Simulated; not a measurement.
# Bond angles in 52SiO₂–24B₂O₃–12Na₂O–12CaO (mol %) glass

A 52SiO₂–24B₂O₃–12Na₂O–12CaO (mol %) glass at 2.65 g/cm³. 84 atoms were held at 3000 K as a melt, then quenched to 300 K at 50 K/ps, with Guillot and Sator's pair potential (2007) with the boron terms of Wang and co-workers (2018); the structure is a snapshot at 300 K.

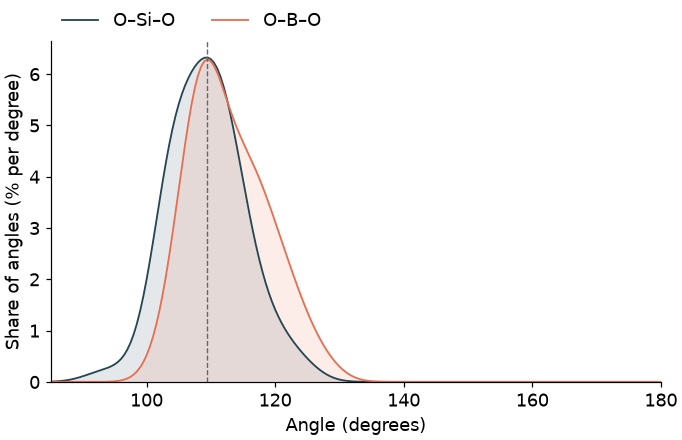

The O–Si–O angles average 109.4° with a standard deviation of 5.6°; every Si atom has four neighbours, and a regular tetrahedron has 109.5° (dashed). The O–B–O angles average 112.9° with a standard deviation of 5.8°; 6 of the 12 B atoms have three neighbours and 6 four, counted to 2.0 Å. The curves are smoothed by 3°.

Unless a measurement is named, the values are calculated.

Run time: 10 s on 4 threads of Arm Neoverse V2, shared host (SCF, PBE, Na6Ca3Si13B12O50, 84 atoms, k-mesh 1×1×1, cutoff 420 eV).
